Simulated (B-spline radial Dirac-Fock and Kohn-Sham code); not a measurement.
Neutral neodymium, N5 (4d5/2) edge at 120.5 eV. Level of theory: first Born approximation, a Dirac–Hartree–Slater potential with a Latter tail, continuum alone (no white lines); calculated with a B-spline radial atomic code.

What should this plot look like? The generalised oscillator strength of one subshell against momentum transfer, at the energies in the key.

At 50 eV above the edge the optical limit (small q) is 2.75 keV⁻¹; the strength rises to 11.0 keV⁻¹ at q ≈ 2.5 bohr⁻¹ and has dropped to half near q ≈ 3.9 bohr⁻¹. At 6 eV above the edge the optical limit is 11.4 keV⁻¹.

The computed plot:

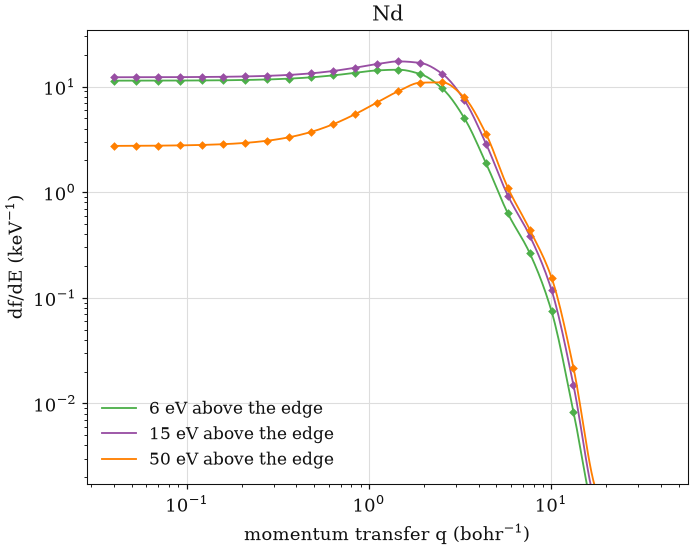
